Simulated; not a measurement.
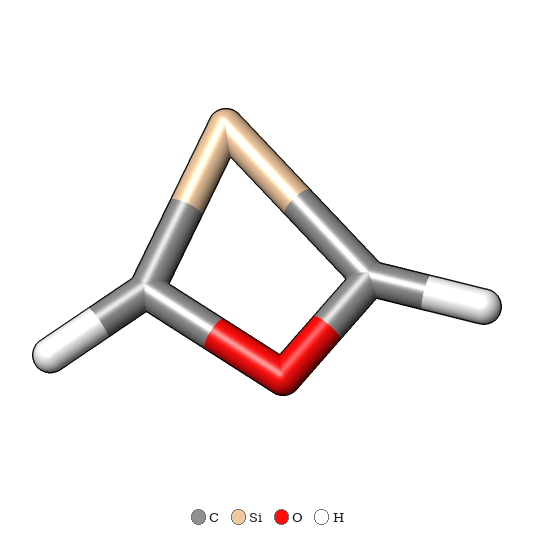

A stick model of a molecule. Every bond is drawn as one stick, whatever its order.

Computed geometry: PBE0-D4/def2-TZVP optimisation. No frequency run is at hand to confirm it as a minimum.

Identify the structure.

Formula C₂H₂OSi. The point group is Cs. All atoms lie on one plane. Coordination: 2 C trigonal planar; 1 Si bent; 1 O bent.

More results for the same structure follow; atom numbers are the same in all pictures, views and colours differ.

Shape

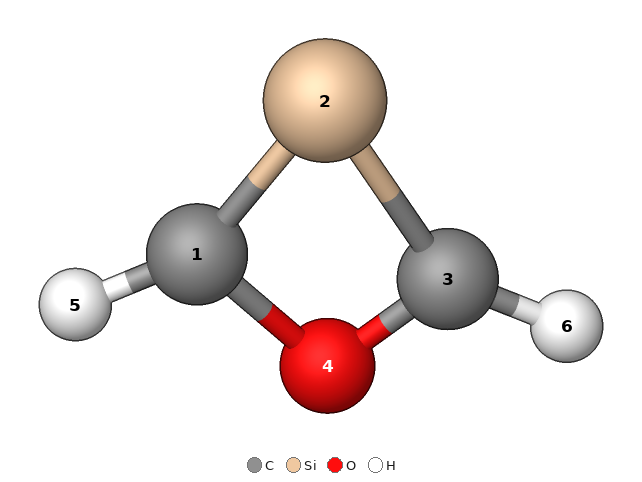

No frequency run is at hand to confirm it as a minimum.

What are the angles Si2–C1–O4, Si2–C1–H5, O4–C1–H5, C1–Si2–C3, Si2–C3–O4, Si2–C3–H6, O4–C3–H6, C1–O4–C3?

```tsv
angle	degrees
Si2–C1–O4	100.5
Si2–C1–H5	149.4
O4–C1–H5	110.1
C1–Si2–C3	65.7
Si2–C3–O4	98.9
Si2–C3–H6	147.3
O4–C3–H6	113.8
C1–O4–C3	94.8
```

Dipole moment

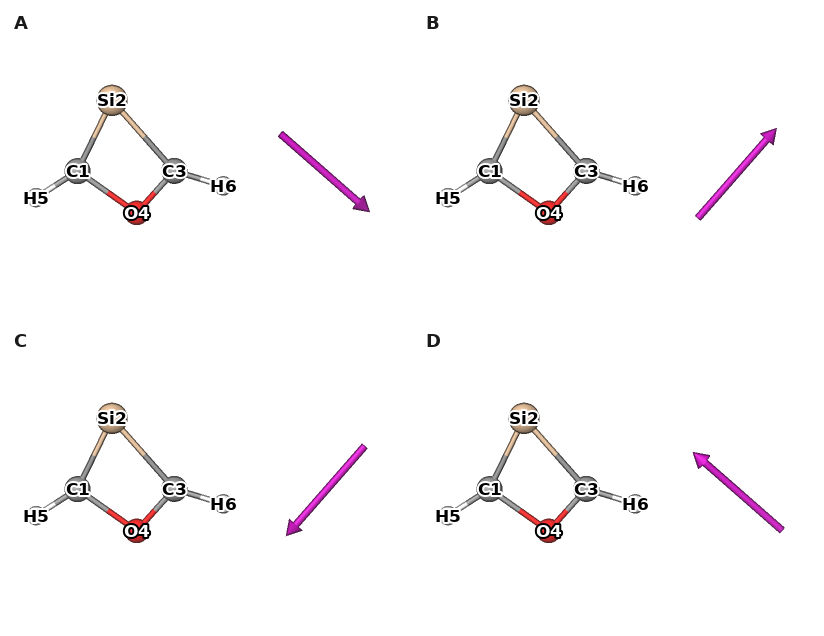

The same molecule four times, each with an arrow. No frequency run is at hand to confirm it as a minimum. Method: RKS PBE0-D4/def2-TZVP.

Question: Which arrow points along the dipole moment, from the negative to the positive end?

Answer: A. The dipole moment is 2.52 D; it points from the side of Si2 to the side of H6 (the outermost atoms at the two ends).

Electronic properties

No frequency run is at hand to confirm it as a minimum. Method: RKS PBE0-D4/def2-TZVPP.

Question: What is the HOMO energy (Kohn–Sham orbital)?

Answer: −6.05 eV.

Question: Estimate the HOMO–LUMO gap.

Answer: 2.81 eV.

Charges

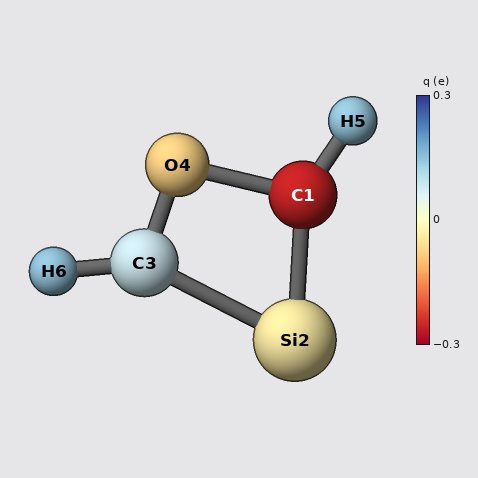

Atoms are coloured by their Mulliken charges. No frequency run is at hand to confirm it as a minimum. Method: RKS PBE0-D4/def2-TZVP.

Question: Which atom carries the highest charge (most positive or least negative)?

Answer: H5, H6 (0.14 e).

Question: And the lowest?

Answer: C1 (−0.25 e).

List the Mulliken charges.

```json
{"atom": "C1", "value (e)": "−0.25"}
{"atom": "Si2", "value (e)": "−0.03"}
{"atom": "C3", "value (e)": "0.08"}
{"atom": "O4", "value (e)": "−0.07"}
{"atom": "H5", "value (e)": "0.14"}
{"atom": "H6", "value (e)": "0.14"}
```

Mulliken values depend strongly on the basis set and can even reverse the polarity of a bond.

Wall-clock times with 6 atoms in the input: PBE0-D4/def2-TZVPP, 2.2 s; PBE0-D4/def2-TZVP, 31 s. They ran on 2 threads of Arm Neoverse V1. Launch command: `dft run in.yaml --threads 2 --pin off --events-out ev --progress --plain --max-ram 4352MiB`. The times give a sense of scale, and aren't a controlled comparison. The hosts were shared, and the program was a development build.
